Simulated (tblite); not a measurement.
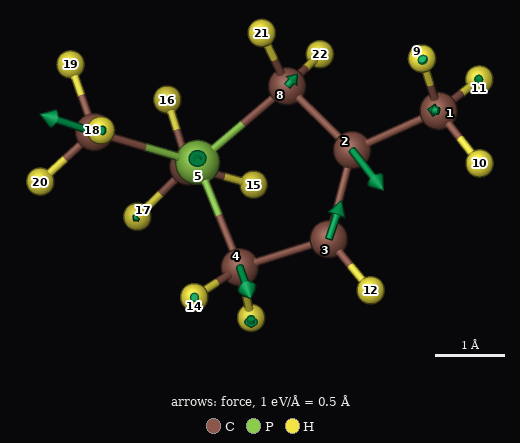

Starting geometry of C7H14P (charge +1) with the computed forces as green arrows. Style: ball-and-stick. Shown at a tilt.

Level of theory: GFN2-xTB geometry optimisation, gas phase in tblite. 

**Is this structure relaxed? If not, where do the atoms go?**

It isn't relaxed: the largest force vector, on a C atom, is 1.91 eV/Å. The final displacements follow the starting forces only in part (cosine between the two patterns 0.45). A C atom moves most after the best rigid fit: 0.083 Å. By element the largest moves are C 0.083 Å, H 0.068 Å, P 0.025 Å. Near-neighbour distances that change, for instance: C–P 1.744 → 1.808 Å, C–P 1.764 → 1.824 Å, C–P 1.782 → 1.822 Å, C–C 1.497 → 1.518 Å. Among the angles between lasting bonds that change: C–P–C 100.8° → 97.3°, C–C–C 123.5° → 126.2°, H–C–H 106.9° → 109.4°. Over 31 geometry steps the energy falls by 0.203 eV.

Cost: the GFN2-xTB geometry optimisation behind this (22 atoms in its input) took 0.14 s of wall time on one thread of AMD EPYC 9R45, with a peak memory of 0.18 GiB. The host was shared with other jobs, which can slow a run.
